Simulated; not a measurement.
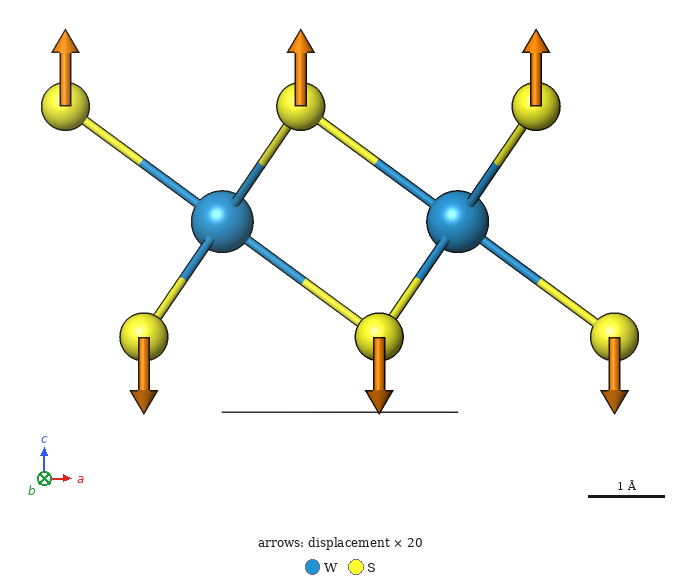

A relaxation of a slab of composition WS$_{2}$ (coarse preliminary run). The starting structure is drawn; orange arrows show the displacements (the part carried along by the change of the cell is left out), 20 times their true length.

Style: ball-and-stick. Shown: the 1 × 2 repeat of the cell, outlined in the plane, without the vacuum, along the b axis.

Computed with DFT PBE+D3(BJ), scalar-relativistic, plane waves, PAW. (plane-wave cutoff 420 eV; k-point mesh 6 × 6 × 1; occupations gaussian; smearing width 0.1 eV; no spin polarisation; cell and atoms relaxed; force threshold 0.05 eV/Å; at most 80 steps)

Q: Atoms of which element are displaced furthest, and by how much?

A: Sulfur: up to 0.052 Å, against 0.000 Å for tungsten.

Q: Describe the change and its energy.

A: Over 5 accepted moves (6 points after the start) the energy falls by 1.294 eV per cell of the calculation. Largest force component: 1.9 eV/Å at the start, 0.0055 eV/Å at the end. The SCF was repeated once at an unchanged geometry on a basis and grid sized afresh for the cell, which shifted the energy by 1.4 meV per cell of the calculation at most. The largest moves relative to the cell and the layer's centre, 0.052 Å, are those of S atoms. W stays in place. In the plane the drawn cell goes a 3.616 → 3.175 Å (−12.2 %), b 7.232 → 6.350 Å (−12.2 %). Some distances before and after: W–W 3.616 → 3.175 Å, S–W 2.590 → 2.424 Å. Bond angles that change, for instance: W–S–W 88.5° → 81.8°, S–W–S 91.5° → 98.2°, S–W–S 88.5° → 81.8°.

Timing: a run of the PBE+D3(BJ) cell relaxation behind this (3 atoms in its input) took 23 s of wall time on one thread (processor not recorded). The program was a development build.
